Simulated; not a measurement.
**Yb: geometry relaxation**

System: Yb (P6₃/mmc, 2 atoms in the cell).
Method: DFT, PBE, plane waves, PAW, no spin polarisation.

Figures and captions count atoms from 1; the log counts them from 0 in places.

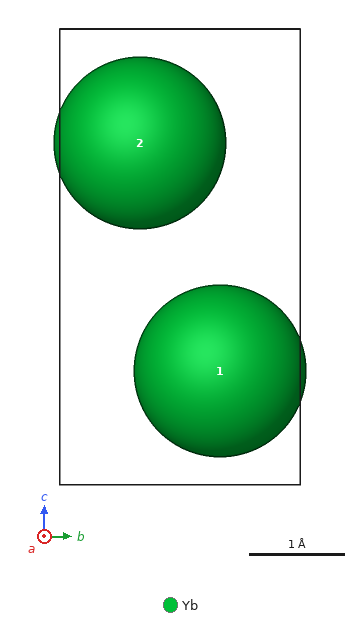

Figure 1. The structure as given in the input (spheres-only view of the cell of the calculation, along the a axis; atoms are numbered from 1 in the order of the input). An atom can appear more than once, as a periodic image.

Input:
```yaml
crystal:
  lattice:
    - [2.9233433531, 0.0, 0.0]
    - [-1.4616716766, 2.5316896078, 0.0]
    - [0.0, 0.0, 4.7991434662]
  atoms:
    - { symbol: Yb, position: [0.3333333333, 0.6666666667, 0.25] }
    - { symbol: Yb, position: [0.6666666667, 0.3333333333, 0.75] }
kpoints:
  mp_grid: { grid: [12, 12, 7], shift: [0.5, 0.5, 0.5] }
scf:
  occupations: { method: fermi_dirac, width: 0.1 }
  n_extra_bands: 32
hamiltonian:
  xc: pbe
  pseudopotentials: { kind: paw }
output:
  forces: true
  stress: true
relax:
  f_tol: 0.005
  max_steps: 30
  cell: { stress_tol: 0.53, fix: [volume] }
```

Hardware: 1 thread of Arm Neoverse V1, 112 GiB of memory available, shared host.

Command:
```bash
dft run input.yaml --threads 1 --pin off --max-ram 3072MiB --backend cpu --events-out ev --progress --plain --runs-dir out
```

Log:
```
Warning: crystal.symmetry: narrowed to the stabiliser of the k-point mesh — unitary ops 24 → 8; excluded 16 operations that carry a point of the 12×12×7 mesh (shift [0.5, 0.5, 0.5]) off the mesh (the run samples exactly the mesh kpoints.mp_grid names, as under crystal.symmetry.detect: false, and its converged state has the mesh's symmetry, not the crystal's; ε∞, the Born charges and the force constants of a linear response (`dielectric:` by the response, `phonons.method: dfpt`) are averaged over those of the crystal's operations that the state keeps within a tolerance, where `mesh_tensors`, `unaveraged_element` or `gamma_mean_max_change_ev_ang2` stands beside them; a row that `dielectric.field_direction` solves alone is averaged likewise, with nothing beside; a Γ-centred mesh of equal divisions is mapped onto itself by every operation and keeps the whole group, as does a half-shifted one under kpoints.further_shifts: images)
scf.n_extra_bands = 32 over 24 filled bands (N_el = 48.0): the run solves 56 bands
Engine: dft, aarch64-unknown-linux-gnu
Pseudopotentials: kind: paw
Pseudopotential: Yb, paw, valence charge 24, recommended cutoff 420 eV (normal), Yb.paw
Functional definition: PBE
  parameter kappa = 0.804
  parameter beta = 0.06672455060314922
  exchange = pbe_x(kappa = kappa, mu = beta*pi^2/3)
  correlation = pbe_c(beta = beta)
Crystal: 2 atoms, lattice volume = 35.518 Å³
Basis set: ecut = 420 eV, 701 PW (Γ), exchange–correlation on 40×40×72 points (8 copies of the dense FFT grid, shifted against one another)
Bands: 56, of which v1, the nominal top of the filled ones, is band 24 counted from 1 (23 counted from 0)
Symmetry: 8 space group operations
k-points: 168 of 1008
Non-local potential: Yb, projectors of the file, l = 0: 3, l = 1: 2, l = 2: 2, l = 3: 3
PAW form: soft (Blöchl's): semilocal exchange-correlation on the pseudo side does not see the compensation charge
PAW one-centre angular grid: Yb, 590 points (default); XC on 64 Gauss nodes
Initial density: superposition of atomic densities (neutral atoms: chi_scale 0, normalization atom), corrected by the library's trained network
Initial wavefunctions: pseudopotential atomic-orbital guess
Functional: x = pbe(κ = 0.804, μ = 0.2195149727645171), c = pbe(β = 0.06672455060314922)
SCF iter   1: F=—  HF=-27587.249125 eV  |F-HF|=—  |Δ(HF+E_count)|=         —  Δρ=4.98e-3  dr2=1.97e-3  ethr=1.77e-3  ⟨swp⟩=9.0  Hψ=61833  notcnv=0  defer=2844
preconditioner: auto → Kerker (q_TF=auto, 2.869 Å⁻¹)  [metal: Δε(μ)=0.012 eV  Ē_g=28.538 eV  σ=0.100 eV  W_gap=0.03  n_scr=22 (ndim 8)  ℏωp=41.3 eV  f_vac=0.000  D(μ)=2.23/eV (n_scr^D=22)]
SCF iter   2: F=—  HF=-27587.247331 eV  |F-HF|=—  |Δ(HF+E_count)|=   1.79e-3  Δρ=2.53e-3  dr2=4.89e-4  ethr=4.10e-6  ⟨swp⟩=3.8  Hψ=18588  notcnv=0  defer=3111
SCF iter   3: F=—  HF=-27587.247615 eV  |F-HF|=—  |Δ(HF+E_count)|=   2.84e-4  Δρ=4.37e-4  dr2=4.14e-5  ethr=1.02e-6  ⟨swp⟩=3.0  Hψ=11871  notcnv=0  defer=3111
SCF iter   4: F=—  HF=-27587.247596 eV  |F-HF|=—  |Δ(HF+E_count)|=   1.86e-5  Δρ=2.64e-4  dr2=1.48e-5  ethr=8.63e-8  ⟨swp⟩=2.7  Hψ=11630  notcnv=0  defer=3111
SCF iter   5: F=—  HF=-27587.247597 eV  |F-HF|=—  |Δ(HF+E_count)|=   6.99e-7  Δρ=6.88e-5  dr2=1.10e-6  ethr=3.07e-8  ⟨swp⟩=2.3  Hψ=9861  notcnv=0  defer=3111
SCF iter   6: F=—  HF=-27587.247599 eV  |F-HF|=—  |Δ(HF+E_count)|=   1.68e-6  Δρ=4.60e-5  dr2=6.82e-7  ethr=2.29e-9  ⟨swp⟩=3.3  Hψ=11455  notcnv=0  defer=3111
SCF iter   7: F=-27587.247598 eV  HF=-27587.247598 eV  |F-HF|=3.55e-8  |Δ(HF+E_count)|=   1.50e-7  Δρ=1.04e-5  dr2=4.27e-8  ethr=2.08e-10  ⟨swp⟩=6.9  Hψ=41703  notcnv=0
SCF 1 converged in 7 iterations: F = -27587.247598 eV  dr2 = 4.27e-8
  greatest PAW one-centre occupation: 0.997 electrons in one spin orbital (limit 2), on the Yb atom at site 1 (counted from 0), in its partial waves of l = 0
relax step   1: F+E_penalty+E_count = -27587.24759844 eV  Δ(F+E_penalty+E_count) = +0.000e0 eV  max|allowed force component| = 2.800e-3 eV/Å  Δτ_max = 0.0000 Å  P = +45.130 GPa  Ω = 35.518 Å³  fix = [volume]  reactions: volume +45.130 GPa  (7 SCF iters, dr2 threshold 1.00e-7 eV, accepted)
Basis set: ecut = 420 eV, 687 PW (Γ), exchange–correlation on 40×40×72 points (8 copies of the dense FFT grid, shifted against one another)
Initial density: handed on by an earlier stage of this run
Initial wavefunctions: those handed on with the density
iter 1 solved again at ethr=1.31e-6 eV; its pass at ethr=3.10e-3 eV (dr2=6.26e-4 eV) is discarded
SCF iter   1: F=—  HF=-27587.256084 eV  |F-HF|=—  |Δ(HF+E_count)|=         —  Δρ=2.39e-3  dr2=6.47e-4  ethr=1.31e-6  ⟨swp⟩=4.0  Hψ=72184  notcnv=0
preconditioner: auto → Kerker (q_TF=auto, 2.869 Å⁻¹)  [metal: Δε(μ)=0.037 eV  Ē_g=28.544 eV  σ=0.100 eV  W_gap=0.09  n_scr=22 (ndim 8)  ℏωp=41.3 eV  f_vac=0.000  D(μ)=2.21/eV (n_scr^D=22)]
SCF iter   2: F=—  HF=-27587.255917 eV  |F-HF|=—  |Δ(HF+E_count)|=   1.66e-4  Δρ=1.14e-3  dr2=2.14e-4  ethr=1.31e-6  ⟨swp⟩=1.0  Hψ=9409  notcnv=0
SCF iter   3: F=—  HF=-27587.255878 eV  |F-HF|=—  |Δ(HF+E_count)|=   3.96e-5  Δρ=2.46e-4  dr2=2.36e-5  ethr=4.46e-7  ⟨swp⟩=1.2  Hψ=9742  notcnv=0
SCF iter   4: F=—  HF=-27587.255871 eV  |F-HF|=—  |Δ(HF+E_count)|=   7.02e-6  Δρ=6.59e-5  dr2=1.18e-6  ethr=4.92e-8  ⟨swp⟩=2.5  Hψ=13840  notcnv=0
iter 5 did not close the SCF: its close was put off for the readings that it lacked (scf_convergence_deferred on its scf_iter line)
SCF iter   5: F=-27587.255870 eV  HF=-27587.255870 eV  |F-HF|=6.34e-8  |Δ(HF+E_count)|=   3.04e-7  Δρ=2.14e-5  dr2=1.07e-7  ethr=2.47e-9  ⟨swp⟩=2.6  Hψ=13622  notcnv=0
SCF iter   6: F=-27587.255870 eV  HF=-27587.255870 eV  |F-HF|=7.24e-9  |Δ(HF+E_count)|=   2.41e-8  Δρ=5.62e-6  dr2=6.38e-9  ethr=2.23e-10  ⟨swp⟩=4.9  Hψ=36910  notcnv=0
SCF 2 converged in 6 iterations: F = -27587.255870 eV  dr2 = 6.38e-9
relax step   2: F+E_penalty+E_count = -27587.25587029 eV  Δ(F+E_penalty+E_count) = -8.272e-3 eV  max|allowed force component| = 7.527e-3 eV/Å  Δτ_max = 0.0010 Å  P = +44.837 GPa  Ω = 35.518 Å³  energy of the carried Pulay correction = -1.157e-6 eV  fix = [volume]  reactions: volume +44.837 GPa  (6 SCF iters, dr2 threshold 2.00e-7 eV, accepted)
iter 1 solved again at ethr=1.18e-7 eV; its pass at ethr=3.10e-3 eV (dr2=5.66e-5 eV) is discarded
SCF iter   1: F=—  HF=-27587.256133 eV  |F-HF|=—  |Δ(HF+E_count)|=         —  Δρ=5.66e-4  dr2=5.23e-5  ethr=1.18e-7  ⟨swp⟩=4.0  Hψ=54876  notcnv=0
preconditioner: auto → Kerker (q_TF=auto, 2.869 Å⁻¹)  [metal: Δε(μ)=0.026 eV  Ē_g=28.543 eV  σ=0.100 eV  W_gap=0.06  n_scr=22 (ndim 8)  ℏωp=41.3 eV  f_vac=0.000  D(μ)=2.21/eV (n_scr^D=22)]
SCF iter   2: F=—  HF=-27587.256117 eV  |F-HF|=—  |Δ(HF+E_count)|=   1.63e-5  Δρ=2.23e-4  dr2=8.59e-6  ethr=1.09e-7  ⟨swp⟩=1.0  Hψ=9408  notcnv=0
SCF iter   3: F=—  HF=-27587.256115 eV  |F-HF|=—  |Δ(HF+E_count)|=   1.90e-6  Δρ=7.77e-5  dr2=1.46e-6  ethr=1.79e-8  ⟨swp⟩=2.7  Hψ=14329  notcnv=0
SCF iter   4: F=—  HF=-27587.256115 eV  |F-HF|=—  |Δ(HF+E_count)|=   1.43e-8  Δρ=3.47e-5  dr2=2.80e-7  ethr=3.05e-9  ⟨swp⟩=2.4  Hψ=13619  notcnv=0
SCF iter   5: F=—  HF=-27587.256115 eV  |F-HF|=—  |Δ(HF+E_count)|=   8.49e-8  Δρ=2.06e-5  dr2=9.22e-8  ethr=5.83e-10  ⟨swp⟩=1.1  Hψ=9685  notcnv=0
SCF iter   6: F=-27587.256115 eV  HF=-27587.256115 eV  |F-HF|=2.12e-9  |Δ(HF+E_count)|=   2.13e-8  Δρ=3.54e-6  dr2=2.91e-9  ethr=7.38e-12  ⟨swp⟩=6.5  Hψ=41811  notcnv=0
SCF 3 converged in 6 iterations: F = -27587.256115 eV  dr2 = 2.91e-9
relax step   3: F+E_penalty+E_count = -27587.25611469 eV  Δ(F+E_penalty+E_count) = -2.444e-4 eV  max|allowed force component| = 1.679e-4 eV/Å  Δτ_max = 0.0026 Å  P = +44.876 GPa  Ω = 35.518 Å³  energy of the carried Pulay correction = -9.971e-7 eV  fix = [volume]  reactions: volume +44.876 GPa  (6 SCF iters, dr2 threshold 3.54e-9 eV, accepted)
Basis set: ecut = 420 eV, 687 PW (Γ), exchange–correlation on 40×40×64 points (8 copies of the dense FFT grid, shifted against one another)
Initial wavefunctions: pseudopotential atomic-orbital guess (no wavefunctions were taken with the density)
iter 1 solved again at ethr=3.94e-9 eV; its pass at ethr=3.10e-3 eV (dr2=1.89e-6 eV) is discarded
SCF iter   1: F=—  HF=-27587.256130 eV  |F-HF|=—  |Δ(HF+E_count)|=         —  Δρ=1.15e-5  dr2=1.11e-8  ethr=3.94e-9  ⟨swp⟩=7.4  Hψ=111259  notcnv=0  defer=16
SCF iter   2: F=—  HF=-27587.256107 eV  |F-HF|=—  |Δ(HF+E_count)|=   2.33e-5  Δρ=6.09e-6  dr2=3.07e-9  ethr=2.31e-11  ⟨swp⟩=3.7  Hψ=17326  notcnv=0  defer=10
iter 3 did not close the SCF: its close was put off for the readings that it lacked (scf_convergence_deferred on its scf_iter line)
SCF iter   3: F=-27587.256107 eV  HF=-27587.256107 eV  |F-HF|=7.28e-11  |Δ(HF+E_count)|=   3.00e-9  Δρ=8.97e-7  dr2=1.36e-10  ethr=6.40e-12  ⟨swp⟩=2.2  Hψ=13639  notcnv=0  defer=5
iter 4 did not close the SCF: its close was put off for the readings that it lacked (scf_convergence_deferred on its scf_iter line)
SCF iter   4: F=-27587.256107 eV  HF=-27587.256107 eV  |F-HF|=0.00e0  |Δ(HF+E_count)|=  1.35e-10  Δρ=2.44e-7  dr2=1.87e-11  ethr=1.00e-12  ⟨swp⟩=2.6  Hψ=13092  notcnv=0  defer=4
iter 5 did not close the SCF: its close was put off for the readings that it lacked (scf_convergence_deferred on its scf_iter line)
SCF iter   5: F=-27587.256107 eV  HF=-27587.256107 eV  |F-HF|=3.64e-12  |Δ(HF+E_count)|=    0.00e0  Δρ=1.09e-7  dr2=3.43e-12  ethr=1.00e-12  ⟨swp⟩=1.1  Hψ=9459  notcnv=0  defer=4
iter 6 did not close the SCF: its close was put off for the readings that it lacked (scf_convergence_deferred on its scf_iter line)
SCF iter   6: F=-27587.256107 eV  HF=-27587.256107 eV  |F-HF|=0.00e0  |Δ(HF+E_count)|=    0.00e0  Δρ=4.36e-8  dr2=5.78e-13  ethr=1.00e-12  ⟨swp⟩=1.1  Hψ=9444  notcnv=0  defer=4
SCF iter   7: F=-27587.256107 eV  HF=-27587.256107 eV  |F-HF|=3.64e-12  |Δ(HF+E_count)|=  3.64e-12  Δρ=1.06e-8  dr2=4.54e-14  ethr=1.00e-12  ⟨swp⟩=3.5  Hψ=28139  notcnv=0
SCF 4 converged in 7 iterations: F = -27587.256107 eV  dr2 = 4.54e-14
relax step   4: F+E_penalty+E_count = -27587.25610712 eV  Δ(F+E_penalty+E_count) = +7.572e-6 eV  max|allowed force component| = 1.379e-4 eV/Å  Δτ_max = 0.0000 Å  P = +44.875 GPa  Ω = 35.518 Å³  fix = [volume]  reactions: volume +44.875 GPa  stress off target by 4.67e-2 GPa on what of the cell is left free  SCF on the basis re-selected at this cell (its energy is not comparable with the rows above)  (7 SCF iters)
```

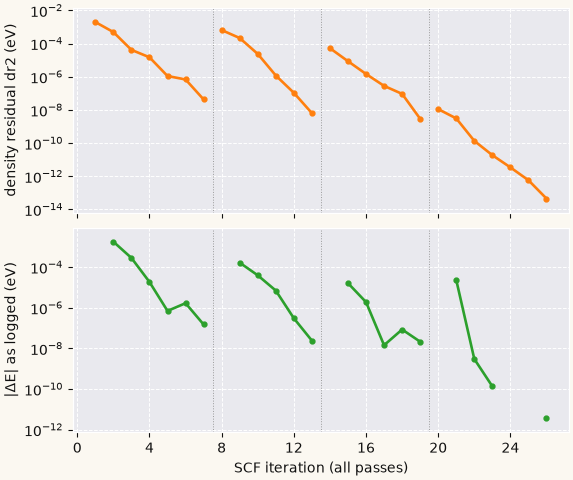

Figure 2. Convergence of the self-consistent field: density residual dr2 and size of the energy change against the SCF iteration. The dotted lines part the SCF passes of the relaxation: geometry steps, rejected trials and re-solves on a re-selected basis. The passes take 7, 6, 6 and 7 iterations.

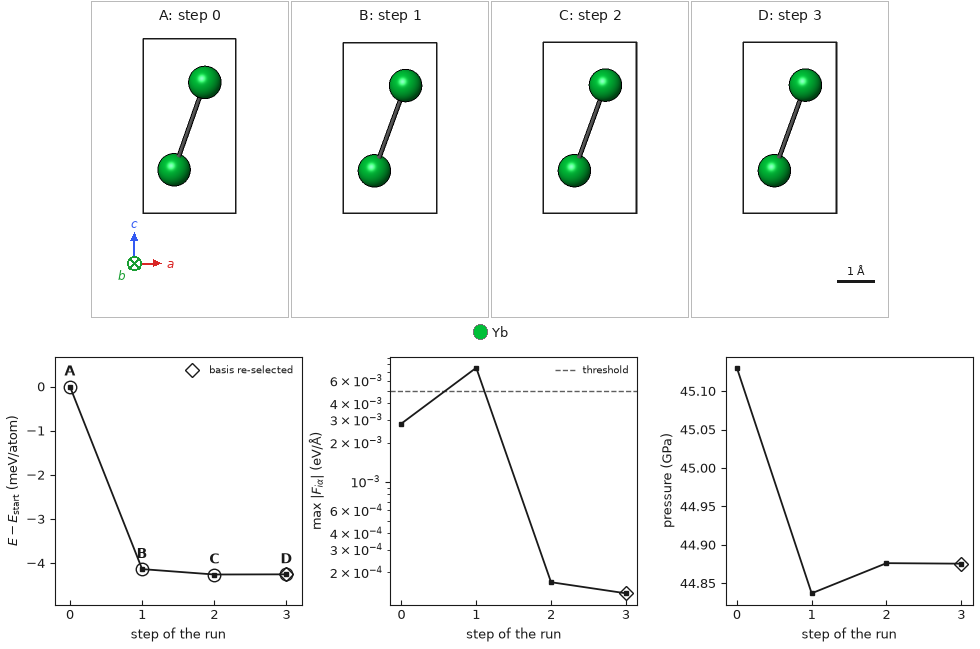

Figure 3. Frames of the relaxation (ball-and-stick view of the cell of the calculation, along the b axis) above the curves, on which the letters mark them (the first geometry is step 0 here and step 1 in the log).

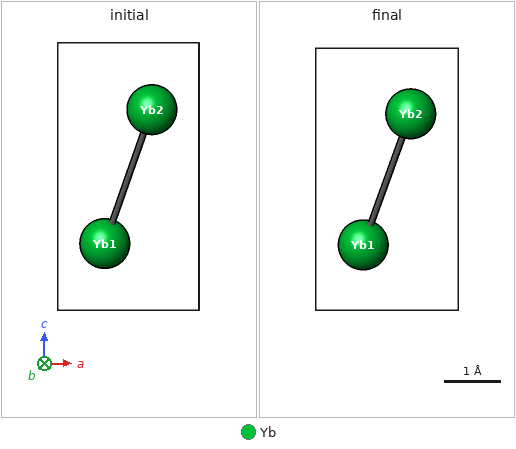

Figure 4. Before (left) and after (right) the relaxation, at one scale (ball-and-stick view of the cell of the calculation, along the b axis). The atoms keep their places relative to the cell (all moves are under 0.005 Å). The drawn cell changes at constant volume: a = b 2.923 → 2.956 Å (+1.1 %), c 4.799 → 4.700 Å (−2.1 %), γ 120.0° → 120.1°. Distances before and after: Yb1–Yb1 2.923 → 2.956 Å, Yb1–Yb2 2.934 → 2.904 Å. The space group stays P6_3/mmc (No. 194). The energy falls by 4.3 meV per atom in 2 geometry steps. Largest force component: 0.0028 eV/Å at the start, 0.00014 eV/Å at the end. The pressure goes from 45.13 to 44.88 GPa. A last SCF at the same geometry on a re-selected plane-wave basis shifts the energy by +0.0 meV per atom. (Atoms are counted from 1 in the order of the input.)

```
basis re-selected at this cell: Δ(F+E_penalty+E_count) = +7.572e-6 eV, ΔP = -0.001 GPa vs the last step (what re-selecting the basis moved, of the pressure what is left beyond the Pulay correction that the steps carried, after the strain that the cell walked since its last selection, with what the two solves' SCF thresholds leave and, on support functions, any second-order correction that the steps lacked; it is no measure of the basis error at this ecutwfc). The dense FFT grid was sized anew with the basis: this SCF ran on 20×20×32 points, the steps before it on 20×20×36, so part of this shift can come from that change (see relax.cell in the input reference). This SCF's stress stands 4.67e-2 GPa from its target on what of the cell is left free (relax.cell.stress_tol is 5.30e-1 GPa) and its largest allowed force component is 1.38e-4 eV/Å (relax.f_tol is 5.00e-3 eV/Å): within both
SCF converged after 7 iterations
Free energy (F): -27587.256107 eV
Harris-Foulkes:  -27587.256107 eV  (|F-HF|=3.64e-12)
Internal energy: -27587.169636 eV  (E = F + TS)
E sigma→0 (E₀):  -27587.212871 eV
Entropy (-TS):   -0.086471 eV (-43.236 meV/atom)
Fermi energy:    22.786630 eV
--- Per-component energies (eV) ---
  E_band       = 573.341314
  E_kinetic    = 755.726271
  E_local      = -9303.681644  (includes V_loc(G=0)·N_el)
  E_nonlocal   = 1058.399986
  E_hartree    = 4114.919239
  E_xc         = -344.788541
  E_vxc        = -431.077435  (∫ρ·V_xc dr)
  E_paw        = -14687.021708  (= ΣΔE_a)
  E_vpaw       = 264.135632  (= ΣTr[D̂ρ^β])
  E_aug_tail   = 0.000005  (compensation charges beyond the density's cutoff)
  E_ewald      = -9180.723245
  E_smearing   = -0.086471  (= −TS)
  E_closure    = -0.000000  (closes the sum)
  Σ components = -27587.256107   (vs F -27587.256107, Δ=0.00e0)
--- Forces (eV/Å), atoms counted from 1 ---
  atom   1  Yb    -0.00013790     0.00007962     0.00000000
  atom   2  Yb     0.00013790    -0.00007962    -0.00000000
  max |Σ_I F_I| component: 0.00e0 eV/Å
--- Stress (GPa, compression-positive) ---
       44.896306      -0.038998      -0.000000
       -0.038998      44.851275      -0.000000
       -0.000000      -0.000000      44.878774
  P = ⅓ Tr σ = 44.8755 GPa (448.755 kbar)
--- Relaxed structure (3 steps of the walk, 3 accepted, 1 SCFs on fresh bases) ---
  F+E_penalty+E_count = -27587.25610712 eV   max|allowed force component| = 1.379e-4 eV/Å   (the final SCF, on the basis selected at the relaxed cell)
  cell:  # Å, volume = 35.5185 Å³
    - [2.955836784512179, -0.003200101116758894, 1.7764129868361386e-19]
    - [-1.4806897611684058, 2.5582296942404343, 1.4579675260689291e-18]
    - [2.9162707723361953e-19, 2.9321360496958066e-18, 4.700090919156485]
  atoms:
    - { symbol: Yb, position: [0.33363721733277346, 0.6663627826672264, 0.24999999999999997] }
    - { symbol: Yb, position: [0.6663627826672263, 0.33363721733277346, 0.7499999999999999] }
```

Trajectory as extended XYZ (Å, eV, eV/Å), 4 frames, from step=1 to step=4:
```
2
Lattice="2.9233 0.0000 0.0000 -1.4617 2.5317 0.0000 0.0000 0.0000 4.7991" Properties=species:S:1:pos:R:3:forces:R:3 step=1 energy=-27587.24760 pressure_GPa=45.13
Yb    0.0000    1.6878    1.1998   -0.0028   0.0016   0.0000
Yb    1.4617    0.8439    3.5994    0.0028  -0.0016   0.0000
2
Lattice="2.9610 -0.0035 0.0000 -1.4836 2.5626 0.0000 0.0000 0.0000 4.6842" Properties=species:S:1:pos:R:3:forces:R:3 step=2 energy=-27587.25587 pressure_GPa=44.84
Yb   -0.0030    1.7077    1.1711    0.0075  -0.0043   0.0000
Yb    1.4804    0.8513    3.5132   -0.0075   0.0043   0.0000
2
Lattice="2.9558 -0.0032 0.0000 -1.4807 2.5582 0.0000 0.0000 0.0000 4.7001" Properties=species:S:1:pos:R:3:forces:R:3 step=3 energy=-27587.25612 pressure_GPa=44.88
Yb   -0.0005    1.7036    1.1750   -0.0002   0.0001   0.0000
Yb    1.4756    0.8514    3.5251    0.0002  -0.0001   0.0000
2
Lattice="2.9558 -0.0032 0.0000 -1.4807 2.5582 0.0000 0.0000 0.0000 4.7001" Properties=species:S:1:pos:R:3:forces:R:3 step=4 energy=-27587.25611 pressure_GPa=44.88
Yb   -0.0005    1.7036    1.1750   -0.0001   0.0001   0.0000
Yb    1.4756    0.8514    3.5251    0.0001  -0.0001   0.0000
```

Summary:

| quantity | value |
| --- | --- |
| outcome | converged |
| space group (tolerance 0.01 Å) | P6₃/mmc (194) |
| electrons treated | 48 |
| free energy | −27587.2561 eV |
| Fermi energy | 22.787 eV |
| pressure | 44.88 GPa |
| final volume | 35.52 Å³ |
| largest force (length of the vector) at the end | under 0.001 eV/Å |
| final cell | a = 2.956 Å, b = 2.956 Å, c = 4.700 Å, α = 90.00°, β = 90.00°, γ = 120.12° |
| wall time | 77 s |
| peak memory | 0.51 GiB |

Settings chosen away from the usual ones: scf.n_extra_bands = 32, kpoints.mp_grid.shift = [0.5, 0.5, 0.5]. Warnings of the run: the k-point mesh lowers the symmetry that the run can use. The cell is under a pressure of 45 GPa at this level, so it is not at its equilibrium volume.
